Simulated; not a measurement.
ZrH$_{3}$Cl$_{3}$O: geometry relaxation (part 1 of 2)

- system: ZrH$_{3}$Cl$_{3}$O
- method: RKS B3LYP-D4/def2-SVP

The input holds or restrains some coordinates. It belongs to a series of runs on one base structure; here: pulled along the bonds that form and break, towards end B. Figures and captions count atoms from 1; the log counts them from 0 in places.

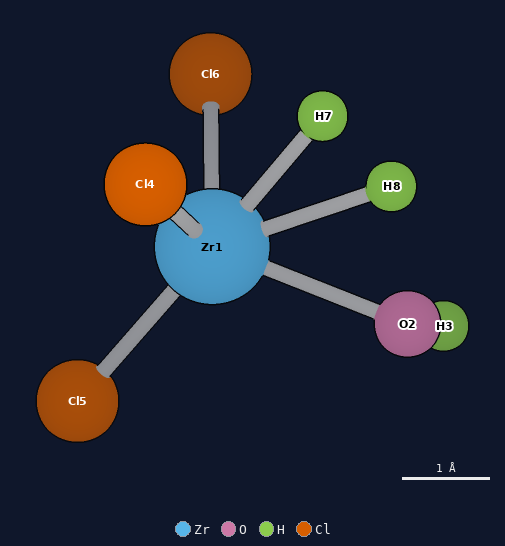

Fig. 1: The structure as given in the input (ball-and-stick view, seen at a tilt; atoms are numbered from 1 in the order of the input). Sticks mark near contacts.

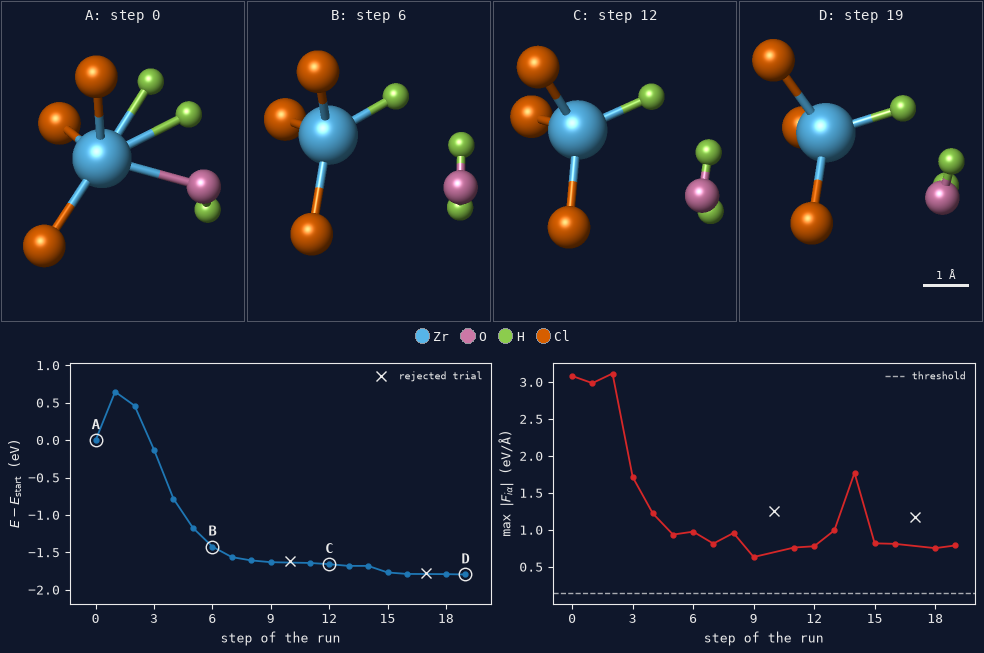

Fig. 2: Frames of the restrained relaxation (ball-and-stick view, seen at a tilt) above the curves, on which the letters mark them (the first geometry is step 0 here and step 1 in the log).

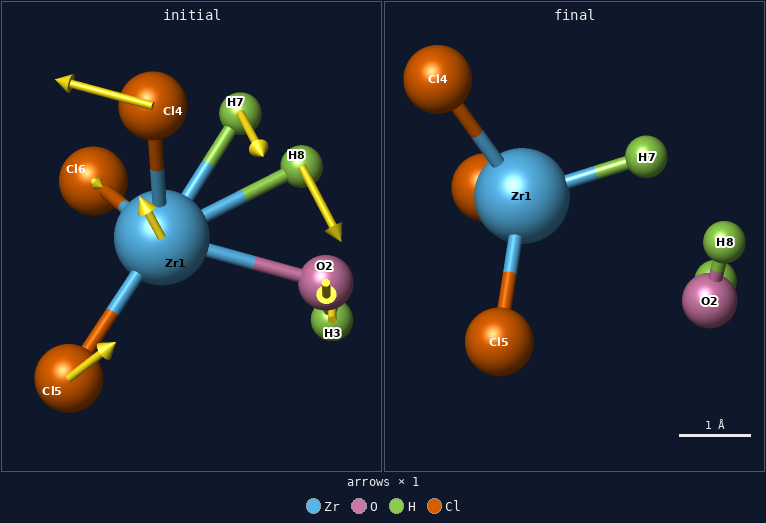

Fig. 3: Before (left) and after (right) the restrained relaxation, at one scale (ball-and-stick view, seen at a tilt). The yellow arrows give the displacements, at true length. Cl4 moves most after the best rigid fit: 1.48 Å. By element the largest moves are Cl 1.48 Å, H 1.21 Å, O 0.72 Å, Zr 0.69 Å. Among the contacts that change: Zr1–O2 2.420 → 3.253 Å, Zr1–H8 2.291 → 3.004 Å, O2–H8 1.696 → 0.988 Å, Zr1–H7 2.150 → 1.849 Å. New bonds form: O2–H8 (1.70 → 0.99 Å). Bonds break: Zr1–H8 (2.29 → 3.00 Å), Zr1–O2 (2.42 → 3.25 Å). Among the angles that change: Cl5–Zr1–H7 176.6° → 109.8°, Cl6–Zr1–H7 72.8° → 108.0°, Cl4–Zr1–H7 67.2° → 102.3°. The energy falls by 1.795 eV in 19 geometry steps. The largest force component goes from 3.1 to 0.79 eV/Å. The line search rejected the trial steps at points 10, 17 (counted from 0) and went back. (Atoms are counted from 1 in the order of the input.)

The input and output of the run follow.

The input
```yaml
crystal:
  periodic: [false, false, false]
  atoms:
    - { symbol: Zr, position_ang: [0.0, 0.0, 0.0] }
    - { symbol: O, position_ang: [0.0, 0.0, 2.42] }
    - { symbol: H, position_ang: [-0.9095, -0.2814, 2.7571] }
    - { symbol: Cl, position_ang: [2.3764, 0.0, -0.8392] }
    - { symbol: Cl, position_ang: [-1.1869, 2.0563, -0.8392] }
    - { symbol: Cl, position_ang: [-1.1869, -2.0563, -0.8392] }
    - { symbol: H, position_ang: [1.1221, -1.704, 0.6779] }
    - { symbol: H, position_ang: [0.8445, -1.2825, 1.7004] }
basis:
  gaussian: { orbitals: def2-SVP }
hamiltonian:
  xc: b3lyp
  dispersion: d4
relax:
  f_tol: 0.15
  max_steps: 25
  restrain:
    - { distance: [0, 6], at: 1.85, k: 30.0 }
    - { distance: [7, 1], at: 1.01, k: 30.0 }
    - { distance: [0, 1], at: 3.27, k: 30.0 }
    - { distance: [7, 6], at: 1.86, k: 30.0 }
```

Launch command:
```bash
dft run input.yaml --threads 2 --pin off --max-ram 3072MiB --backend cpu --events-out ev --progress --plain --runs-dir out
```

Output
```
The last accepted step is kept in [file] (removed where the run ends without a failure and the disk answers)
Engine: dft, aarch64-unknown-linux-gnu
Functional definition: B3LYP
  parameter a0 = 0.2
  parameter ax = 0.72
  parameter ac = 0.81
  exchange = (1 - a0 - ax)*slater_x + ax*b88_x + a0*exact_x
  correlation = (1 - ac)*vwn_rpa_c + ac*lyp_c
1167 factors; integrals over basis functions are off by at most 3.4e-4 eV
mean field evaluation 1: about -40928.9416 eV, gradient 6.0e1 eV
mean field evaluation 2: about -40666.9333 eV, gradient 2.8e2 eV
mean field evaluation 4: about -40936.7358 eV, gradient 1.2e1 eV
mean field evaluation 8: about -40937.0885 eV, gradient 4.4e-1 eV
mean field evaluation 16: about -40937.0909 eV, gradient 1.5e-4 eV
mean field -40937.09091949 eV, -1504.4103431343 hartree, gradient 4.4e-5 eV, S^2 0.000000; 0 other end points of the search recorded, 0 dependent functions left out
the calculation of the forces begins
reference -40937.09127607 eV, -1504.4103562384 hartree; 37, 37 occupied and 77, 77 virtual orbitals, 1167 factors
relax step   1: F+E_penalty+E_count = -40937.47433058 eV  Δ(F+E_penalty+E_count) = +0.000e0 eV  max|allowed force component| = 3.083e0 eV/Å  E_restraint = 27.01232308 eV  max|allowed force component, restraints' pulls added| = 2.537e1 eV/Å  Δτ_max = 0.0000 Å  (29 SCF iters, accepted)
  distance Zr 0 - H 6 = 2.1499 Å
  distance H 7 - O 1 = 1.6958 Å
  distance Zr 0 - O 1 = 2.4200 Å
  distance H 7 - H 6 = 1.1403 Å
these checks for a lower state are left out or cut short: starts, cluster_reference, orbital_swaps, neighbouring_geometries, increment
1167 factors; integrals over basis functions are off by at most 4.4e-4 eV
mean field -40936.44740929 eV, -1504.3866945706 hartree, gradient 1.9e-5 eV, S^2 0.000000; 0 other end points of the search recorded, 0 dependent functions left out
[... from here on the field's lines of each further geometry are left out, up to the last ...]
relax step   2: F+E_penalty+E_count = -40936.82734788 eV  Δ(F+E_penalty+E_count) = +6.470e-1 eV  max|allowed force component| = 2.986e0 eV/Å  E_restraint = 13.00045898 eV  max|allowed force component, restraints' pulls added| = 1.785e1 eV/Å  Δτ_max = 0.1950 Å  (37 SCF iters, accepted)
relax step   3: F+E_penalty+E_count = -40937.01295128 eV  Δ(F+E_penalty+E_count) = -1.856e-1 eV  max|allowed force component| = 3.116e0 eV/Å  E_restraint = 4.50360495 eV  max|allowed force component, restraints' pulls added| = 1.056e1 eV/Å  Δτ_max = 0.1949 Å  (37 SCF iters, accepted)
relax step   4: F+E_penalty+E_count = -40937.60261694 eV  Δ(F+E_penalty+E_count) = -5.897e-1 eV  max|allowed force component| = 1.715e0 eV/Å  E_restraint = 0.66304482 eV  max|allowed force component, restraints' pulls added| = 4.288e0 eV/Å  Δτ_max = 0.1946 Å  (37 SCF iters, accepted)
relax step   5: F+E_penalty+E_count = -40938.25742140 eV  Δ(F+E_penalty+E_count) = -6.548e-1 eV  max|allowed force component| = 1.223e0 eV/Å  E_restraint = 0.04748810 eV  max|allowed force component, restraints' pulls added| = 1.223e0 eV/Å  Δτ_max = 0.1941 Å  (35 SCF iters, accepted)
relax step   6: F+E_penalty+E_count = -40938.64664601 eV  Δ(F+E_penalty+E_count) = -3.892e-1 eV  max|allowed force component| = 9.368e-1 eV/Å  E_restraint = 0.00874969 eV  max|allowed force component, restraints' pulls added| = 4.623e-1 eV/Å  Δτ_max = 0.1943 Å  (30 SCF iters, accepted)
relax step   7: F+E_penalty+E_count = -40938.89731020 eV  Δ(F+E_penalty+E_count) = -2.507e-1 eV  max|allowed force component| = 9.769e-1 eV/Å  E_restraint = 0.00756083 eV  max|allowed force component, restraints' pulls added| = 6.381e-1 eV/Å  Δτ_max = 0.1952 Å  (29 SCF iters, accepted)
relax step   8: F+E_penalty+E_count = -40939.03752650 eV  Δ(F+E_penalty+E_count) = -1.402e-1 eV  max|allowed force component| = 8.152e-1 eV/Å  E_restraint = 0.00759945 eV  max|allowed force component, restraints' pulls added| = 2.899e-1 eV/Å  Δτ_max = 0.1956 Å  (29 SCF iters, accepted)
relax step   9: F+E_penalty+E_count = -40939.08142981 eV  Δ(F+E_penalty+E_count) = -4.390e-2 eV  max|allowed force component| = 9.587e-1 eV/Å  E_restraint = 0.00882505 eV  max|allowed force component, restraints' pulls added| = 4.691e-1 eV/Å  Δτ_max = 0.1926 Å  (29 SCF iters, accepted)
relax step  10: F+E_penalty+E_count = -40939.10511369 eV  Δ(F+E_penalty+E_count) = -2.368e-2 eV  max|allowed force component| = 6.335e-1 eV/Å  E_restraint = 0.00985306 eV  max|allowed force component, restraints' pulls added| = 6.530e-2 eV/Å  Δτ_max = 0.2000 Å  (30 SCF iters, accepted)
relax step  11: F+E_penalty+E_count = -40939.09508989 eV  Δ(F+E_penalty+E_count) = +1.002e-2 eV  max|allowed force component| = 1.254e0 eV/Å  E_restraint = 0.00769127 eV  max|allowed force component, restraints' pulls added| = 1.057e0 eV/Å  Δτ_max = 0.1946 Å  (29 SCF iters, rejected (line search))
relax step  12: F+E_penalty+E_count = -40939.11526572 eV  Δ(F+E_penalty+E_count) = -1.015e-2 eV  max|allowed force component| = 7.617e-1 eV/Å  E_restraint = 0.00991444 eV  max|allowed force component, restraints' pulls added| = 3.069e-1 eV/Å  Δτ_max = 0.0947 Å  (29 SCF iters, accepted)
relax step  13: F+E_penalty+E_count = -40939.13158977 eV  Δ(F+E_penalty+E_count) = -1.632e-2 eV  max|allowed force component| = 7.790e-1 eV/Å  E_restraint = 0.00892478 eV  max|allowed force component, restraints' pulls added| = 3.789e-1 eV/Å  Δτ_max = 0.0973 Å  (29 SCF iters, accepted)
relax step  14: F+E_penalty+E_count = -40939.15460807 eV  Δ(F+E_penalty+E_count) = -2.302e-2 eV  max|allowed force component| = 9.941e-1 eV/Å  E_restraint = 0.00540922 eV  max|allowed force component, restraints' pulls added| = 7.475e-1 eV/Å  Δτ_max = 0.1483 Å  (29 SCF iters, accepted)
relax step  15: F+E_penalty+E_count = -40939.15431446 eV  Δ(F+E_penalty+E_count) = +2.936e-4 eV  max|allowed force component| = 1.773e0 eV/Å  E_restraint = 0.00351377 eV  max|allowed force component, restraints' pulls added| = 1.826e0 eV/Å  Δτ_max = 0.1916 Å  (29 SCF iters, accepted)
relax step  16: F+E_penalty+E_count = -40939.24236773 eV  Δ(F+E_penalty+E_count) = -8.805e-2 eV  max|allowed force component| = 8.186e-1 eV/Å  E_restraint = 0.00955792 eV  max|allowed force component, restraints' pulls added| = 1.999e-1 eV/Å  Δτ_max = 0.2000 Å  (29 SCF iters, accepted)
relax step  17: F+E_penalty+E_count = -40939.26194931 eV  Δ(F+E_penalty+E_count) = -1.958e-2 eV  max|allowed force component| = 8.118e-1 eV/Å  E_restraint = 0.01125249 eV  max|allowed force component, restraints' pulls added| = 4.720e-2 eV/Å  Δτ_max = 0.1880 Å  (29 SCF iters, accepted)
relax step  18: F+E_penalty+E_count = -40939.24716406 eV  Δ(F+E_penalty+E_count) = +1.479e-2 eV  max|allowed force component| = 1.181e0 eV/Å  E_restraint = 0.00876213 eV  max|allowed force component, restraints' pulls added| = 1.083e0 eV/Å  Δτ_max = 0.1950 Å  (30 SCF iters, rejected (line search))
relax step  19: F+E_penalty+E_count = -40939.26462432 eV  Δ(F+E_penalty+E_count) = -2.675e-3 eV  max|allowed force component| = 7.535e-1 eV/Å  E_restraint = 0.01075792 eV  max|allowed force component, restraints' pulls added| = 2.982e-1 eV/Å  Δτ_max = 0.0952 Å  (31 SCF iters, accepted)
the calculation of the forces begins
reference -40938.89975970 eV, -1504.4768167861 hartree; 37, 37 occupied and 77, 77 virtual orbitals, 1168 factors
relax step  20: F+E_penalty+E_count = -40939.26942620 eV  Δ(F+E_penalty+E_count) = -4.802e-3 eV  max|allowed force component| = 7.899e-1 eV/Å  E_restraint = 0.01192314 eV  max|allowed force component, restraints' pulls added| = 2.324e-2 eV/Å  Δτ_max = 0.0653 Å  (29 SCF iters, accepted)
  distance Zr 0 - H 6 = 1.8492 Å
  distance H 7 - O 1 = 0.9881 Å
  distance Zr 0 - O 1 = 3.2531 Å
  distance H 7 - H 6 = 1.8654 Å
1168 factors; integrals over basis functions are off by at most 9.2e-4 eV
mean field evaluation 160: about -40937.9946 eV, gradient 1.7e1 eV
mean field -40938.89941546 eV, -1504.4768041356 hartree, gradient 1.0e-5 eV, S^2 0.000000; 1 other end points of the search recorded, 0 dependent functions left out
the calculation of the forces begins
reference -40938.89975970 eV, -1504.4768167861 hartree; 37, 37 occupied and 77, 77 virtual orbitals, 1168 factors
Total energy: -40939.26977043 eV, -1504.4904144298 hartree
Atom 0 at     0.449141    -0.218281    -0.479199 Å, force    -0.149292    -0.015489     0.494087 eV/Å
Atom 1 at    -0.631101    -0.344093     2.586755 Å, force     0.789883    -0.163563    -0.513046 eV/Å
Atom 2 at    -1.073292    -1.199560     2.693780 Å, force     0.003583     0.018645    -0.012271 eV/Å
Atom 3 at     2.010153    -0.413911    -2.198298 Å, force    -0.000372    -0.001161    -0.002019 eV/Å
Atom 4 at    -0.261710     2.000867    -0.337112 Å, force     0.003065     0.002042    -0.002395 eV/Å
Atom 5 at    -1.206251    -1.855319    -0.741862 Å, force    -0.006409    -0.010256     0.002585 eV/Å
Atom 6 at     1.449412    -0.653198     1.014075 Å, force     0.086332     0.002098    -0.144954 eV/Å
Atom 7 at     0.323349    -0.584404     2.499662 Å, force    -0.726791     0.167685     0.178014 eV/Å
Dipole moment:     0.032846    -0.316794     0.164972 e Å
```

Trajectory as extended XYZ (Å, eV, eV/Å), 20 frames, from step=1 to step=20
```
8
Properties=species:S:1:pos:R:3:forces:R:3 step=1 energy=-40937.47433
Zr    0.0000    0.0000    0.0000    0.6285  -0.8420   1.3530
O     0.0000    0.0000    2.4200   -1.3329  -0.5873  -2.8613
H    -0.9095   -0.2814    2.7571    1.4826   0.4078  -0.4891
Cl    2.3764    0.0000   -0.8392   -1.9815   0.4179   0.3864
Cl   -1.1869    2.0563   -0.8392    0.9205  -1.6321   0.6881
Cl   -1.1869   -2.0563   -0.8392    0.7393   1.9200   0.5629
H     1.1221   -1.7040    0.6779   -0.6672   0.9909   3.0826
H     0.8445   -1.2825    1.7004    0.2108  -0.6753  -2.7227
8
Properties=species:S:1:pos:R:3:forces:R:3 step=2 energy=-40936.82735
Zr    0.0356   -0.0527   -0.1278    0.8179  -1.0566   1.2647
O     0.0503   -0.0865    2.5088   -0.1387  -1.1913  -2.9860
H    -0.9032   -0.2803    2.7556    1.3699  -0.1460  -0.3104
Cl    2.3630    0.0036   -0.8380   -1.3582   0.5090  -0.1096
Cl   -1.1785    2.0414   -0.8337    0.8122  -1.4263   0.5897
Cl   -1.1822   -2.0428   -0.8363    0.4124   1.4287   0.1252
H     1.1123   -1.6894    0.5802   -0.7802   1.0527   2.1393
H     0.7623   -1.1612    1.8290   -1.1354   0.8297  -0.7129
```

Run time: the B3LYP-D4/def2-SVP relaxation behind this (8 atoms in its input) needed 92 s of wall time on 2 threads of Arm Neoverse V1, with a peak memory of 0.28 GiB. The host was shared with other jobs. The program was a development build.
